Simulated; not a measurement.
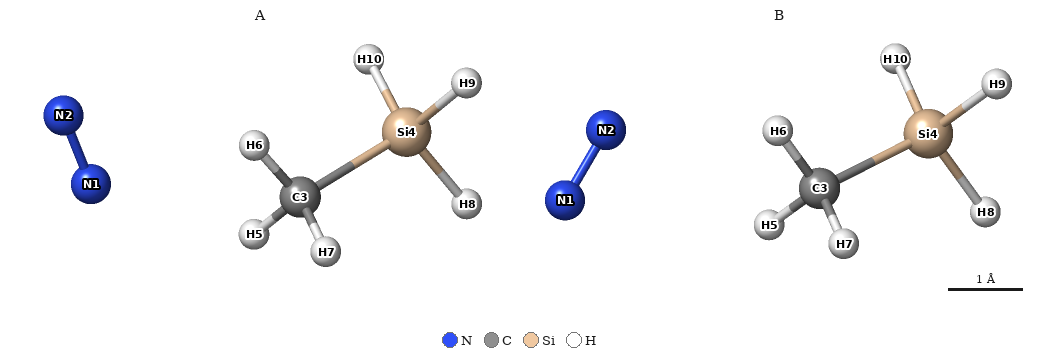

Two geometries of CH$_{6}$N$_{2}$Si (coarse preliminary run), drawn at one scale. One is the start of a relaxation, the other its converged end. The picture is a ball-and-stick view, seen at a tilt.

Level of theory: RKS PBE-D4/def2-SVP. (force threshold 0.03 eV/Å; at most 250 steps)

Which geometry has the lower energy?

Answer. Structure B is the relaxed one. The atom that moves furthest after the best rigid fit is N1 (0.71 Å). By element the largest moves are N 0.71 Å, H 0.21 Å, C 0.12 Å, Si 0.05 Å. Some distances before and after: Si4–H10 1.465 → 1.506 Å, C3–H5 1.087 → 1.109 Å, N1–N2 1.098 → 1.112 Å, C3–Si4 1.895 → 1.890 Å. The energy falls by 10.6 kJ/mol in 23 accepted moves (30 points after the start). The largest force component goes from 1.3 to 0.0028 eV/Å. The line search rejected the trial steps at points 7, 11, 13, 19, 22, 25, 27 of the run, counted from 0. The forces were under the threshold at step 5 (counted from 0), but the run went on from there. Cost: 22 s on 4 threads of Arm Neoverse V1 (shared host).

Limits of the set-up: the start holds two separate molecules, 2.6 Å apart at their closest, whose relative position is a soft coordinate.
